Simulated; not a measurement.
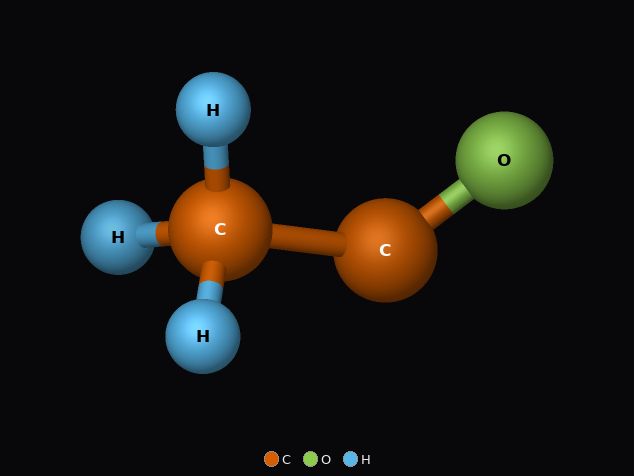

Charge 0, doublet. The geometry was computed by an optimisation with PBE-D4/def2-SVP. No frequency run is at hand to confirm it as a minimum. Level of theory: UKS PBE-D4/def2-SVP.

Predict the main results.

The species is C₂H₃O.
- dipole moment: 2.32 D
- ⟨S²⟩ of the determinant: 0.751

Timing: the run behind this (6 atoms in its input) took 11 s (wall time) on 2 threads of Arm Neoverse V2. The host was shared, so the time is rough. The program was a development build.
